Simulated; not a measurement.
# Layer-resolved density of states of 2H-MoSSe under 2H-MoS₂

The density of states of 2H-MoSSe under 2H-MoS₂, projected onto the atoms of each layer (PBE-D3(BJ), 18 × 18 k-points in the plane). Symbols along the top name the layers, the dashed line is the valence edge. The brightest or darkest 1 % of values share one colour.

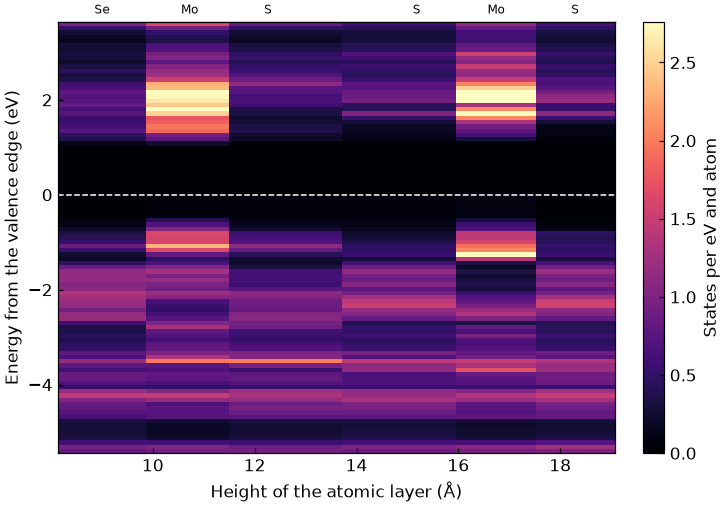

The lower sheet, 2H-MoSSe, has hardly any states from −0.6 to 1.1 eV, the upper one, 2H-MoS₂, from −0.7 to 1.3 eV. One pair of edges nearly coincides, so the kind of alignment isn't certain. Only some of the empty bands were computed, so the map stops below the last of them and may lack states near its top. Both sheets share one cell in the plane, so at least one of them is strained.

Run time: 77 s on 2 threads of Intel Xeon at 2.50GHz (Skylake/Cascade Lake), shared host (SCF, bands and DOS, PBE-D3(BJ), Mo2SeS3, 6 atoms, k-mesh 18×18×1, cutoff 420 eV).
